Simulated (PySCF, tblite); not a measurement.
# CH5N: fragmentation of the cation, part 2 of 4

tblite 0.8.0 and PySCF 2.14.0. Atoms count from 0.

### 13 Harmonic vibrations (CH₄N+): PBE0-D3(BJ)/def2-SVP

The job: settings as JSON, then the geometry in Å.

```
{"job": {"xc": "PBE0", "basis": "def2-SVP", "d3": "d3bj", "grid": 2, "kind": "hessian"}, "charge": 1, "multiplicity": 1}
C     -0.419890     0.261979     0.178828
N      0.800386    -0.062367     0.017348
H     -0.757233     1.269522    -0.093442
H     -1.128552    -0.467431     0.589801
H      1.149803    -0.994730     0.261088
H      1.489428     0.593937    -0.363795
```

What it wrote:

```text
coarse grid: 4632 points
cycle   1  E = -94.7743961393  dE =  3.922e-01  |g| = 1.541e-01  |ddm| = 2.190e+00
cycle   2  E = -94.7808470970  dE = -6.451e-03  |g| = 1.034e-01  |ddm| = 3.187e-01
cycle   3  E = -94.7834253066  dE = -2.578e-03  |g| = 2.400e-02  |ddm| = 9.690e-02
cycle   4  E = -94.7835135186  dE = -8.821e-05  |g| = 1.219e-02  |ddm| = 2.085e-02
cycle   5  E = -94.7835430582  dE = -2.954e-05  |g| = 3.276e-03  |ddm| = 9.722e-03
cycle   6  E = -94.7835457348  dE = -2.677e-06  |g| = 1.023e-04  |ddm| = 2.508e-03
final grid: 43688 points
cycle   7  E = -94.7915765501  dE = -1.053e-05  |g| = 5.015e-03  |ddm| = 1.078e-02
cycle   8  E = -94.7915744464  dE =  2.104e-06  |g| = 6.101e-03  |ddm| = 7.324e-03
cycle   9  E = -94.7915821123  dE = -7.666e-06  |g| = 1.148e-03  |ddm| = 4.094e-03
cycle  10  E = -94.7915824392  dE = -3.269e-07  |g| = 1.106e-04  |ddm| = 9.040e-04
cycle  11  E = -94.7915824416  dE = -2.432e-09  |g| = 2.046e-05  |ddm| = 6.390e-05
cycle  12  E = -94.7915824417  dE = -8.899e-11  |g| = 1.562e-06  |ddm| = 1.518e-05
converged SCF energy = -94.7915824417

mode    cm-1
  1     946.1
  2     952.2
  3    1079.3
  4    1161.3
  5    1327.1
  6    1440.0
  7    1566.8
  8    1787.0
  9    3164.6
 10    3296.1
 11    3488.4
 12    3594.0
ZPE 142.374  H(298)-E 152.704  G(298)-E 85.731 kJ/mol  S 224.63 J/(mol K)
```

Run time: 12 s. Hardware: 1 thread of Arm Neoverse V1, shared host; peak memory 0.71 GiB.

Zero-point energy 142.37 kJ/mol (xTB gave 132.04).

### 14 Single point (CH4N+): PBE0-D3(BJ)/def2-TZVP

Geometry: PBE0-D3(BJ)/def2-SVP.

The job: settings as JSON, then the geometry in Å.

```
{"job": {"kind": "sp", "xc": "PBE0", "basis": "def2-TZVP", "d3": "d3bj", "grid": 2}, "charge": 1, "multiplicity": 1}
C     -0.419890     0.261979     0.178828
N      0.800386    -0.062367     0.017348
H     -0.757233     1.269522    -0.093442
H     -1.128552    -0.467431     0.589801
H      1.149803    -0.994730     0.261088
H      1.489428     0.593937    -0.363795
```

What it wrote:

```text
coarse grid: 4632 points
cycle   1  E = -94.8955067540  dE =  3.981e-01  |g| = 1.505e-01  |ddm| = 1.510e+00
cycle   2  E = -94.9020369122  dE = -6.530e-03  |g| = 9.121e-02  |ddm| = 2.160e-01
cycle   3  E = -94.9038059088  dE = -1.769e-03  |g| = 2.939e-02  |ddm| = 6.238e-02
cycle   4  E = -94.9039521612  dE = -1.463e-04  |g| = 1.115e-02  |ddm| = 1.647e-02
cycle   5  E = -94.9039727510  dE = -2.059e-05  |g| = 4.151e-03  |ddm| = 6.644e-03
cycle   6  E = -94.9039767879  dE = -4.037e-06  |g| = 1.834e-04  |ddm| = 2.202e-03
final grid: 43688 points
cycle   7  E = -94.8967467535  dE = -2.190e-05  |g| = 5.422e-03  |ddm| = 1.508e-02
cycle   8  E = -94.8967447164  dE =  2.037e-06  |g| = 6.384e-03  |ddm| = 5.181e-03
cycle   9  E = -94.8967524928  dE = -7.776e-06  |g| = 1.233e-03  |ddm| = 2.985e-03
cycle  10  E = -94.8967528386  dE = -3.458e-07  |g| = 1.791e-04  |ddm| = 6.904e-04
cycle  11  E = -94.8967528452  dE = -6.665e-09  |g| = 2.426e-05  |ddm| = 8.343e-05
converged SCF energy = -94.8967528452
```

Run time: 0.85 s. Hardware: 1 thread of Arm Neoverse V1, shared host.

### 15 Relaxing the molecule with GFN2-xTB

This step treats CH₃N+ (doublet), labelled `C=[NH+]` (the label fixes atoms and charge, not where charge and spin sit).

The job: settings as JSON, then the geometry in Å.

```
{"job": {"kind": "relax", "xc": "GFN2-xTB", "basis": "xTB"}, "charge": 1, "multiplicity": 2}
C     -0.535000     0.085900    -0.044100
N      0.854400    -0.060100    -0.309200
H     -0.846400     1.105900    -0.305800
H     -0.893900    -0.073100     0.982800
H      1.400800     0.555000     0.317900
```

What it wrote:

```text
step      E/eV     max force
  0    -160.36225    8.108
  1    -161.43261    3.883
  2    -161.72845    2.177
  3    -162.33355    4.117
  4    -162.69782    1.979
  5    -162.81219    1.745
  6    -163.08361    2.278
  7    -163.16788    1.362
  8    -163.20442    1.201
  9    -163.22902    0.728
 10    -163.24140    0.403
 11    -163.25031    0.231
 12    -163.25230    0.118
 13    -163.25261    0.055
 14    -163.25278    0.057
 15    -163.25305    0.070
 16    -163.25327    0.064
 17    -163.25339    0.041
 18    -163.25348    0.040
 19    -163.25370    0.077
 20    -163.25479    0.264
 21    -163.14407    1.691
 22    -163.25547    0.340
 23    -163.25617    0.357
 24    -163.25102    0.303
 25    -163.25507    1.361
 26    -163.25366    0.095
 27    -163.24930    0.741
 28    -163.25220    0.276
 29    -163.25236    0.154
 30    -163.25264    0.056
 31    -163.25263    0.055
 32    -163.25264    0.054
 33    -163.25279    0.006
 34    -163.25053    1.253
 35    -163.26046    1.519
 36    -163.27300    0.337
 37    -163.27470    0.146
 38    -163.27601    0.137
 39    -163.27793    0.199
 40    -163.28002    0.225
 41    -163.28305    0.266
 42    -163.28491    0.193
 43    -163.28635    0.127
 44    -163.28728    0.165
 45    -163.28857    0.165
 46    -163.28954    0.107
 47    -163.29004    0.048
 48    -163.29012    0.016
 49    -163.29012    0.003
```

Step by step: (not every step is listed) (the energy doesn't fall at every step)

| step | energy from step 0 (eV) | largest force (eV/Å) |
| --- | --- | --- |
| 0 | 0.0000 | 8.1081 |
| 1 | -1.0704 | 3.8833 |
| 2 | -1.3662 | 2.1768 |
| 3 | -1.9713 | 4.1165 |
| 4 | -2.3356 | 1.9788 |
| 5 | -2.4499 | 1.7448 |
| 6 | -2.7214 | 2.2778 |
| 7 | -2.8056 | 1.3620 |
| 8 | -2.8422 | 1.2012 |
| 11 | -2.8881 | 0.2305 |
| 14 | -2.8905 | 0.0572 |
| 17 | -2.8911 | 0.0414 |
| 20 | -2.8925 | 0.2638 |
| 23 | -2.8939 | 0.3566 |
| 26 | -2.8914 | 0.0953 |
| 29 | -2.8901 | 0.1537 |
| 32 | -2.8904 | 0.0535 |
| 35 | -2.8982 | 1.5186 |
| 38 | -2.9138 | 0.1372 |
| 41 | -2.9208 | 0.2662 |
| 44 | -2.9250 | 0.1653 |
| 45 | -2.9263 | 0.1654 |
| 46 | -2.9273 | 0.1066 |
| 47 | -2.9278 | 0.0482 |
| 48 | -2.9279 | 0.0161 |
| 49 | -2.9279 | 0.0033 |

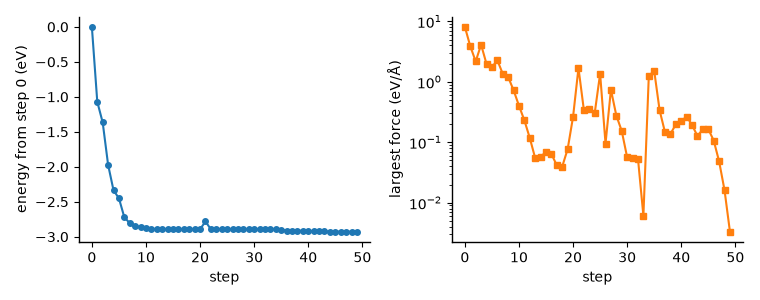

Energy and force, step by step.

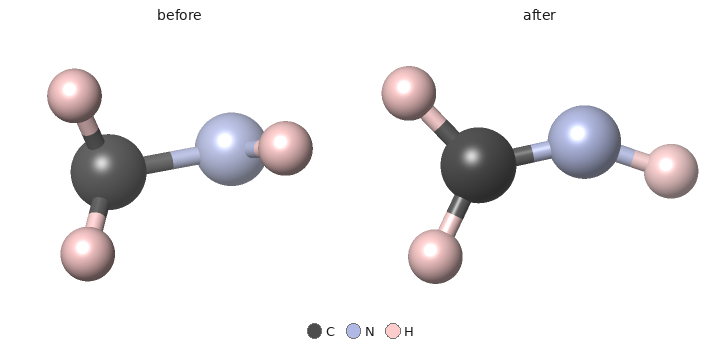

The geometry before (left) and after (right).

Distances of close pairs at the start and the end, largest changes first:

| bond | before (Å) | after (Å) | change (Å) |
| --- | --- | --- | --- |
| C0–N1 | 1.422 | 1.201 | -0.221 |
| N1–H4 | 1.034 | 1.014 | -0.021 |
| C0–H3 | 1.099 | 1.112 | +0.013 |
| C0–H2 | 1.098 | 1.106 | +0.008 |

The next job starts from the end point, and lists it.

### 16 Vibrational analysis with GFN2-xTB

The job: settings as JSON, then the geometry in Å.

```
{"job": {"kind": "ir", "xc": "GFN2-xTB", "basis": "xTB"}, "charge": 1, "multiplicity": 2}
C     -0.411575     0.339768     0.147191
N      0.780931     0.369917     0.006279
H     -1.089126     0.965369    -0.463261
H     -0.996200    -0.278042     0.864000
H      1.698828     0.037774     0.279124
```

What it wrote:

```text
mode    cm-1     km/mol
  1     553.2    218.76
  2     715.3     64.36
  3     838.0     33.08
  4     960.9    199.01
  5    1183.5    114.70
  6    1924.3      1.85
  7    2657.1    169.47
  8    2785.2    128.66
  9    3346.5    295.10
ZPE 89.506  H(298)-E 100.535  G(298)-E 30.325 kJ/mol  S 235.49 J/(mol K)
```

Which atoms move in the most intense modes:

| cm⁻¹ | km/mol | atoms |
| --- | --- | --- |
| 553 | 218.8 | H4 82 %, N1 12 % |
| 715 | 64.4 | H4 60 %, N1 16 %, H3 14 % |
| 838 | 33.1 | H3 40 %, H2 29 %, C0 22 % |
| 961 | 199.0 | H2 44 %, H3 25 %, C0 19 %, H4 12 % |
| 1184 | 114.7 | H2 53 %, H3 42 % |
| 2657 | 169.5 | H3 80 %, H2 11 % |
| 2785 | 128.7 | H2 81 %, H3 12 % |
| 3346 | 295.1 | H4 91 % |

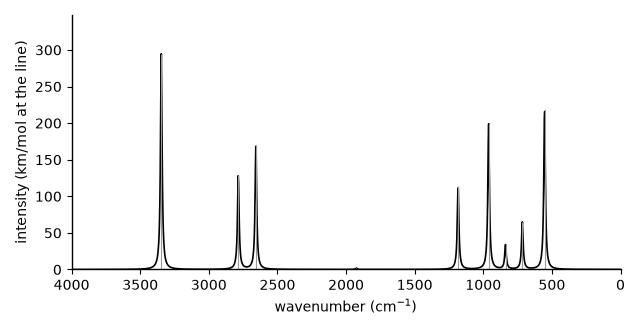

The infrared spectrum from these modes, unscaled. Lines are broadened to a width of 14 cm⁻¹ (Lorentzian).

### 17 Optimising the geometry at PBE0-D3(BJ)/def2-SVP

This step treats CH3N+ (doublet), labelled `C=[NH+]` (the label fixes atoms and charge, not where charge and spin sit).

The job: settings as JSON, then the geometry in Å.

```
{"job": {"xc": "PBE0", "basis": "def2-SVP", "d3": "d3bj", "grid": 1, "kind": "geom"}, "charge": 1, "multiplicity": 2}
C     -0.411575     0.339768     0.147191
N      0.780931     0.369917     0.006279
H     -1.089126     0.965369    -0.463261
H     -0.996200    -0.278042     0.864000
H      1.698828     0.037774     0.279124
```

What it wrote:

```text
step   0  E = -94.08404525  max force = 0.049392
step   1  E = -94.08697822  max force = 0.005574
step   2  E = -94.08708164  max force = 0.001148
step   3  E = -94.08708418  max force = 0.000241
optimisation converged
```

Run time: 2.4 s. Hardware: 1 thread of Arm Neoverse V1, shared host.

The steps of the relaxation:

```csv
step,energy from step 0 (eV),largest force component (eV/Å)
0,0.0000,2.5398
1,-0.0798,0.2866
2,-0.0826,0.0590
3,-0.0827,0.0124
```

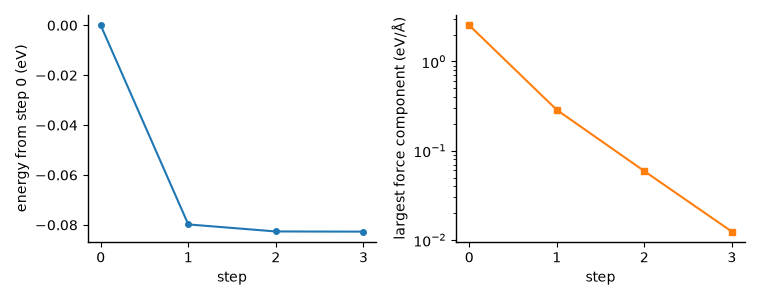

Energy and force, step by step.

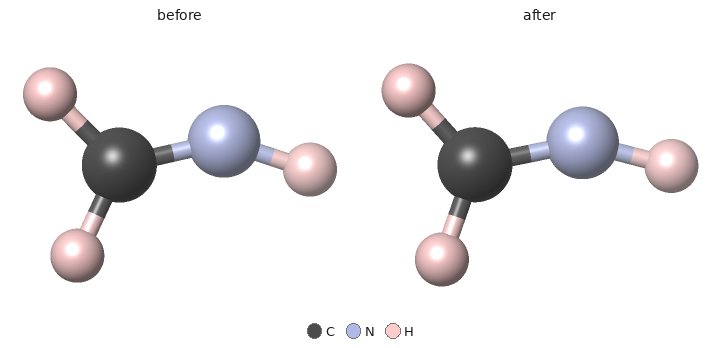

Before and after, at one scale.

Distances of close pairs at the start and the end, largest changes first:

| bond | before (Å) | after (Å) | change (Å) |
| --- | --- | --- | --- |
| C0–N1 | 1.201 | 1.229 | +0.028 |
| N1–H4 | 1.014 | 1.028 | +0.014 |
| C0–H2 | 1.106 | 1.111 | +0.006 |
| C0–H3 | 1.112 | 1.117 | +0.004 |

The final coordinates are the input of the step that follows.

| at the end point | value |
| --- | --- |
| point group (found at 0.08 Å tolerance) | Cs |
| rotational constants (GHz, main isotopes) | 251.2, 33.552, 29.599 |
| ⟨S²⟩ | 0.762 |

### 18 Harmonic vibrations (CH3N+ (doublet)): PBE0-D3(BJ)/def2-SVP

The job: settings as JSON, then the geometry in Å.

```
{"job": {"xc": "PBE0", "basis": "def2-SVP", "d3": "d3bj", "grid": 2, "kind": "hessian"}, "charge": 1, "multiplicity": 2}
C     -0.459315     0.344235     0.147003
N      0.763708     0.356159     0.022208
H     -1.098954     0.992232    -0.490387
H     -0.949293    -0.316706     0.901829
H      1.719531     0.058532     0.254273
```

What it wrote:

```text
coarse grid: 4008 points
cycle   1  E = -94.0577992210  dE =  4.452e-01  |g| = 1.541e-01  |ddm| = 1.509e+00
cycle   2  E = -94.0714150819  dE = -1.362e-02  |g| = 1.075e-01  |ddm| = 2.935e-01
cycle   3  E = -94.0762201107  dE = -4.805e-03  |g| = 5.565e-02  |ddm| = 1.070e-01
cycle   4  E = -94.0775264708  dE = -1.306e-03  |g| = 2.411e-02  |ddm| = 5.232e-02
cycle   5  E = -94.0779092263  dE = -3.828e-04  |g| = 5.933e-03  |ddm| = 2.240e-02
cycle   6  E = -94.0779787543  dE = -6.953e-05  |g| = 2.433e-03  |ddm| = 1.184e-02
cycle   7  E = -94.0780010060  dE = -2.225e-05  |g| = 1.031e-03  |ddm| = 8.199e-03
cycle   8  E = -94.0780059901  dE = -4.984e-06  |g| = 2.971e-04  |ddm| = 4.875e-03
final grid: 38320 points
cycle   9  E = -94.0870885771  dE = -8.272e-06  |g| = 2.004e-03  |ddm| = 5.553e-03
cycle  10  E = -94.0870894094  dE = -8.323e-07  |g| = 1.734e-03  |ddm| = 3.184e-03
cycle  11  E = -94.0870908819  dE = -1.473e-06  |g| = 3.334e-04  |ddm| = 1.439e-03
cycle  12  E = -94.0870909399  dE = -5.803e-08  |g| = 1.674e-04  |ddm| = 3.187e-04
cycle  13  E = -94.0870909711  dE = -3.112e-08  |g| = 5.123e-05  |ddm| = 2.287e-04
cycle  14  E = -94.0870909813  dE = -1.025e-08  |g| = 2.126e-05  |ddm| = 1.954e-04
cycle  15  E = -94.0870909829  dE = -1.571e-09  |g| = 5.061e-06  |ddm| = 8.630e-05
cycle  16  E = -94.0870909830  dE = -9.035e-11  |g| = 1.600e-06  |ddm| = 2.040e-05
converged SCF energy = -94.0870909830

mode    cm-1
  1     537.6
  2     677.1
  3     961.4
  4    1048.4
  5    1312.3
  6    1774.0
  7    2955.0
  8    3082.0
  9    3546.9
ZPE 95.072  H(298)-E 106.052  G(298)-E 35.743 kJ/mol  S 235.82 J/(mol K)
```

It took 15 s on 1 thread of Arm Neoverse V1, shared host; peak memory 0.66 GiB.

Zero-point energy 95.07 kJ/mol (xTB gave 89.51).

### 19 Harmonic vibrations (H₂): PBE0-D3(BJ)/def2-SVP

The job: settings as JSON, then the geometry in Å.

```
{"job": {"xc": "PBE0", "basis": "def2-SVP", "d3": "d3bj", "grid": 2, "kind": "hessian"}, "charge": 0, "multiplicity": 1}
H     -0.098584     0.061242    -0.000943
H      0.104098    -0.058706     0.722646
```

What it wrote:

```text
coarse grid: 1240 points
cycle   1  E = -1.1626469602  dE = -2.302e-01  |g| = 1.976e-02  |ddm| = 7.117e-01
cycle   2  E = -1.1628353949  dE = -1.884e-04  |g| = 2.769e-03  |ddm| = 2.830e-02
cycle   3  E = -1.1628388459  dE = -3.451e-06  |g| = 2.485e-05  |ddm| = 3.142e-03
final grid: 10744 points
cycle   4  E = -1.1638690056  dE = -2.306e-06  |g| = 2.046e-04  |ddm| = 1.365e-03
cycle   5  E = -1.1638690292  dE = -2.360e-08  |g| = 3.105e-05  |ddm| = 3.528e-04
cycle   6  E = -1.1638690296  dE = -3.764e-10  |g| = 1.068e-06  |ddm| = 3.033e-05
cycle   7  E = -1.1638690296  dE = -4.634e-13  |g| = 6.746e-10  |ddm| = 1.440e-06
converged SCF energy = -1.1638690296

mode    cm-1
  1    4380.5
ZPE 26.201  H(298)-E 34.877  G(298)-E -4.111 kJ/mol  S 130.77 J/(mol K)
```

Run time: 0.19 s. Hardware: 1 thread of Arm Neoverse V1, shared host.

Zero-point energy 26.20 kJ/mol (xTB gave 22.46).

### 20 Single point (CH3N+ (doublet)): PBE0-D3(BJ)/def2-TZVP

Geometry: PBE0-D3(BJ)/def2-SVP.

The job: settings as JSON, then the geometry in Å.

```
{"job": {"kind": "sp", "xc": "PBE0", "basis": "def2-TZVP", "d3": "d3bj", "grid": 2}, "charge": 1, "multiplicity": 2}
C     -0.459315     0.344235     0.147003
N      0.763708     0.356159     0.022208
H     -1.098954     0.992232    -0.490387
H     -0.949293    -0.316706     0.901829
H      1.719531     0.058532     0.254273
```

What it wrote:

```text
coarse grid: 4008 points
cycle   1  E = -94.1765702220  dE =  4.537e-01  |g| = 1.583e-01  |ddm| = 1.070e+00
cycle   2  E = -94.1906954112  dE = -1.413e-02  |g| = 1.152e-01  |ddm| = 2.540e-01
cycle   3  E = -94.1953301767  dE = -4.635e-03  |g| = 6.131e-02  |ddm| = 7.652e-02
cycle   4  E = -94.1968049770  dE = -1.475e-03  |g| = 2.742e-02  |ddm| = 4.164e-02
cycle   5  E = -94.1972468618  dE = -4.419e-04  |g| = 6.479e-03  |ddm| = 1.767e-02
cycle   6  E = -94.1973143345  dE = -6.747e-05  |g| = 2.660e-03  |ddm| = 8.357e-03
cycle   7  E = -94.1973356442  dE = -2.131e-05  |g| = 1.217e-03  |ddm| = 5.599e-03
cycle   8  E = -94.1973418446  dE = -6.200e-06  |g| = 4.275e-04  |ddm| = 3.809e-03
final grid: 38320 points
cycle   9  E = -94.1915089925  dE = -1.712e-05  |g| = 2.354e-03  |ddm| = 1.152e-02
cycle  10  E = -94.1915100096  dE = -1.017e-06  |g| = 1.962e-03  |ddm| = 2.370e-03
cycle  11  E = -94.1915117363  dE = -1.727e-06  |g| = 3.671e-04  |ddm| = 1.146e-03
cycle  12  E = -94.1915118107  dE = -7.445e-08  |g| = 2.693e-04  |ddm| = 2.970e-04
cycle  13  E = -94.1915118774  dE = -6.668e-08  |g| = 9.205e-05  |ddm| = 2.223e-04
cycle  14  E = -94.1915119090  dE = -3.160e-08  |g| = 3.109e-05  |ddm| = 2.659e-04
cycle  15  E = -94.1915119124  dE = -3.398e-09  |g| = 8.651e-06  |ddm| = 9.831e-05
converged SCF energy = -94.1915119124
```

Run time: 1.5 s. Hardware: 1 thread of Arm Neoverse V1, shared host.

### 21 Fragmentation of the cation: PBE0-D3(BJ)/def2-TZVP

This step combines the energies above: geometries from PBE0-D3(BJ)/def2-SVP, zero-point and thermal terms from PBE0-D3(BJ)/def2-SVP.

The job: settings as JSON, then the geometry in Å.

```
{"job": {"kind": "ms", "cap": 5, "geom": {"xc": "PBE0", "basis": "def2-SVP", "d3": "d3bj", "grid": 1}, "hess": 1, "level": {"xc": "PBE0", "basis": "def2-TZVP", "d3": "d3bj"}}, "charge": 0, "multiplicity": 1}
C     -0.551264     0.092027    -0.038787
N      0.865088    -0.068764    -0.286190
H     -1.123929    -0.589768    -0.687920
H     -0.863863     1.113536    -0.308995
H     -0.891357    -0.087770     1.003381
H      1.164729    -1.010593    -0.043493
H      1.403996     0.558845     0.306577
```

Output (the driver's rows laid out field by field):

```text
fragmentation thresholds of the radical cation, PBE0-D3(BJ)/def2-TZVP // PBE0-D3(BJ)/def2-SVP

row 1
  mz                      30
  route                   bond cut
  ion                     formula CH4N, charge 1, multiplicity 1, smiles C=[NH2+], kept yes, pieces 1, point_group C2v
  lost                    formula H, charge 0, multiplicity 2, smiles [H], kept yes, pieces 1
  threshold_ev            10.1051
  electronic_ev           10.3771
  enthalpy                980.12

row 2
  mz                      29
  route                   H2 lost
  ion                     formula CH3N, charge 1, multiplicity 2, smiles C=[NH+], kept yes, pieces 1, point_group Cs
  lost                    formula H2, charge 0, multiplicity 1, smiles [H][H], kept yes, pieces 1, point_group Dinfh
  threshold_ev            10.9245
  electronic_ev           11.4151
  enthalpy                1062.3
```

It took 2.3 min on 1 thread of Arm Neoverse V1, shared host.

Some single points behind these values are not shown above.

In short:

```
            quantity    value
 vertical ionisation  9.52 eV
adiabatic ionisation  8.74 eV
```

Thresholds above the neutral molecule, for the routes that were computed (an m/z can be reached lower by another route):

```csv
m/z,ion,lost,route,eV
30,C=[NH2+],[H],bond cut,10.11
29,C=[NH+],[H][H],H2 lost,10.92
```

### 22 Single point (CH₅N): wavefunction

Geometry: PBE0-D3(BJ)/def2-SVP.

The job: settings as JSON, then the geometry in Å.

```
{"job": {"kind": "sp", "xc": "CCSD(T)", "basis": "ma-def2-TZVP", "grid": 2}, "charge": 0, "multiplicity": 1}
C     -0.551264     0.092027    -0.038787
N      0.865088    -0.068764    -0.286190
H     -1.123929    -0.589768    -0.687920
H     -0.863863     1.113536    -0.308995
H     -0.891357    -0.087770     1.003381
H      1.164729    -1.010593    -0.043493
H      1.403996     0.558845     0.306577
```

Method: wavefunction single point, frozen core, gas phase.

What it wrote:

```text
final grid: 49064 points
cycle   1  E = -95.2313642716  dE =  3.828e-02  |g| = 2.783e-01  |ddm| = 1.548e+00
cycle   2  E = -95.2519704247  dE = -2.061e-02  |g| = 8.395e-02  |ddm| = 2.936e-01
cycle   3  E = -95.2536658343  dE = -1.695e-03  |g| = 3.026e-02  |ddm| = 7.430e-02
cycle   4  E = -95.2539237144  dE = -2.579e-04  |g| = 6.426e-03  |ddm| = 2.231e-02
cycle   5  E = -95.2539391264  dE = -1.541e-05  |g| = 1.788e-03  |ddm| = 8.059e-03
cycle   6  E = -95.2539410105  dE = -1.884e-06  |g| = 6.407e-04  |ddm| = 3.226e-03
cycle   7  E = -95.2539413000  dE = -2.895e-07  |g| = 2.010e-04  |ddm| = 1.353e-03
cycle   8  E = -95.2539413406  dE = -4.067e-08  |g| = 3.838e-05  |ddm| = 5.333e-04
cycle   9  E = -95.2539413420  dE = -1.384e-09  |g| = 8.225e-06  |ddm| = 1.470e-04
converged SCF energy = -95.2539413420
E(HF, exact integrals) = -95.2539560451
E(MP2) = -95.6443562494
E(CCSD) = -95.6705565535
E(CCSD(T)) = -95.6845170076
T1 diagnostic = 0.0085
```

Wall time 29 s (1 thread of Arm Neoverse V1, shared host); peak memory 0.7 GiB.

### 23 Single point (CH5N+ (doublet)): wavefunction

Geometry: PBE0-D3(BJ)/def2-SVP, that of another charge or spin state.

Settings changed since step 22:

```diff
@@ -1,2 +1,2 @@
-{"job": {"kind": "sp", "xc": "CCSD(T)", "basis": "ma-def2-TZVP", "grid": 2}, "charge": 0, "multiplicity": 1}
+{"job": {"kind": "sp", "xc": "CCSD(T)", "basis": "ma-def2-TZVP", "grid": 2}, "charge": 1, "multiplicity": 2}
 C     -0.551264     0.092027    -0.038787
```

Level: wavefunction single point, frozen core, gas phase.

What it wrote:

```text
final grid: 49064 points
cycle   1  E = -94.9237820100  dE = -6.031e-02  |g| = 1.843e-01  |ddm| = 3.281e-01
cycle   2  E = -94.9386934433  dE = -1.491e-02  |g| = 9.732e-02  |ddm| = 1.336e-01
cycle   3  E = -94.9433866886  dE = -4.693e-03  |g| = 2.658e-02  |ddm| = 5.159e-02
cycle   4  E = -94.9451760860  dE = -1.789e-03  |g| = 1.084e-02  |ddm| = 4.509e-02
cycle   5  E = -94.9454440243  dE = -2.679e-04  |g| = 4.881e-03  |ddm| = 1.833e-02
cycle   6  E = -94.9454888563  dE = -4.483e-05  |g| = 1.697e-03  |ddm| = 9.180e-03
cycle   7  E = -94.9454933930  dE = -4.537e-06  |g| = 6.876e-04  |ddm| = 3.176e-03
cycle   8  E = -94.9454940879  dE = -6.949e-07  |g| = 2.221e-04  |ddm| = 1.025e-03
cycle   9  E = -94.9454941850  dE = -9.706e-08  |g| = 6.107e-05  |ddm| = 4.382e-04
cycle  10  E = -94.9454941917  dE = -6.711e-09  |g| = 2.336e-05  |ddm| = 1.062e-04
converged SCF energy = -94.9454941917
E(HF, exact integrals) = -94.9454972312
E(MP2) = -95.2841416584
E(CCSD) = -95.3184581666
E(CCSD(T)) = -95.3303607607
T1 diagnostic = 0.0325
```

Run time: 2.4 min. Hardware: 1 thread of Arm Neoverse V1, shared host; peak memory 4.3 GiB.

(Part 2 of 4 ends here.)
